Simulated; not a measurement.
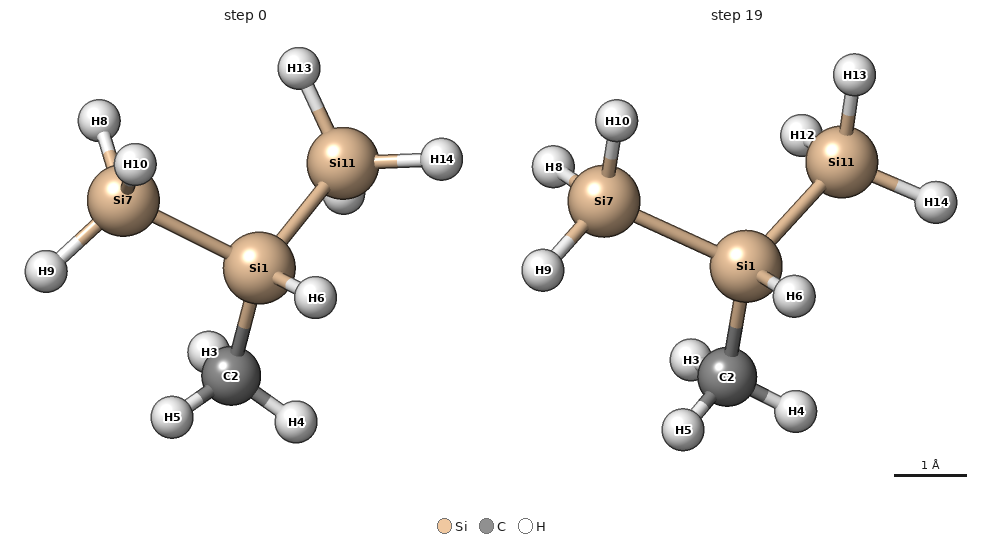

The structure of CH10Si3 before (left) and after (right) a relaxation, at one scale.

A ball-and-stick model, seen at a tilt.

The run prepares the start of a later molecular dynamics calculation, from a guessed geometry.

Level of theory: RKS PBE0-D4/STO-3G. (no spin polarisation; force threshold 0.02 eV/Å; at most 40 steps)

Describe what moved and what it gained.

Answer. The atom that moves furthest after the best rigid fit is H13 (1.19 Å). Largest moves by element: H 1.19 Å, Si 0.19 Å, C 0.07 Å. Near-neighbour distances that change, for instance: Si1–Si11 2.218 → 2.246 Å, Si11–H12 1.460 → 1.444 Å, C2–H3 1.110 → 1.094 Å, Si1–H6 1.460 → 1.447 Å. Bond angles that change, for instance: Si7–Si1–Si11 109.5° → 112.4°, C2–Si1–H6 109.5° → 107.2°, Si1–C2–H3 109.5° → 111.6°. Among other motions, groups turn about Si1–Si11 by about 45°, Si1–Si7 by about 35°. Over 17 accepted moves (19 points after the start) the energy falls by 0.175 eV. Largest force component: 0.7 eV/Å at the start, 0.0023 eV/Å at the end. The line search rejected the trial steps at points 7, 15 of the run, counted from 0. The forces were under the threshold at step 6 (counted from 0), but the run went on from there.

Limits of the set-up: STO-3G is a minimal basis, so the numbers are rough.

The PBE0-D4/STO-3G relaxation behind this (14 atoms in its input) took 48 s (wall time) on one thread of Arm Neoverse V2, with a peak memory of 0.11 GiB. The command was `dft run input.yaml --threads 1 --pin off --max-ram 2048MiB --backend cpu --events-out ev --progress --plain --runs-dir out`. The host was shared, so the time is rough. The program was a development build.
